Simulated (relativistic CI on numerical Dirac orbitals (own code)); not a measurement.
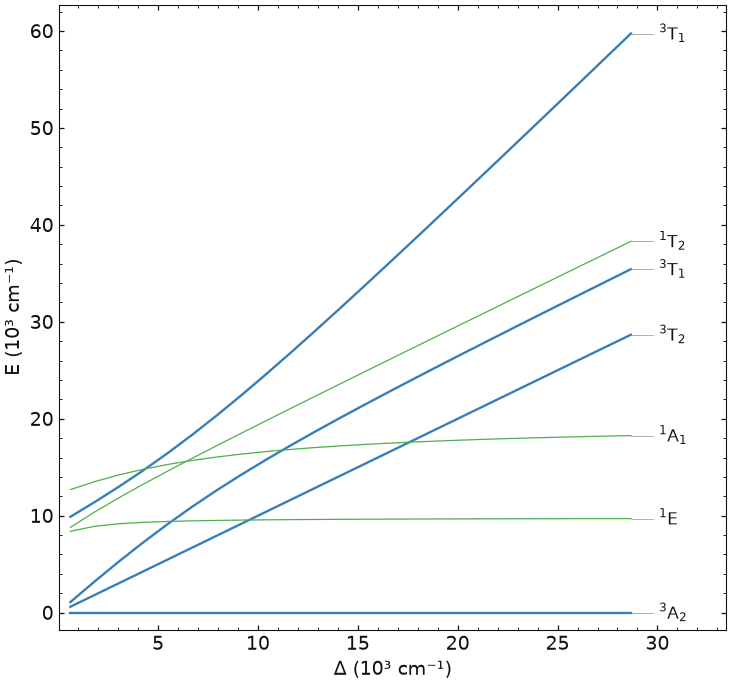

Term energies above the ground term against the cubic field splitting, with B = 610 cm⁻¹, C = 2,450 cm⁻¹. Parametric ligand-field model of a d shell (Racah B and C, crystal field, no spin-orbit coupling), computed by exact diagonalisation. Parity subscripts are left off.

Question: For which dⁿ configuration and site is this Tanabe–Sugano diagram drawn?

Answer: d⁸ in an octahedral field (d² in a tetrahedral field gives the same diagram). The ground term is ³A₂ over the whole range. At Δ = 23,790 cm⁻¹ the lowest spin-allowed transitions from ³A₂ go to ³T₂ at 23,800 cm⁻¹ (420 nm), ³T₁ at 30,400 cm⁻¹ (329 nm) and ³T₁ at 50,100 cm⁻¹ (200 nm).
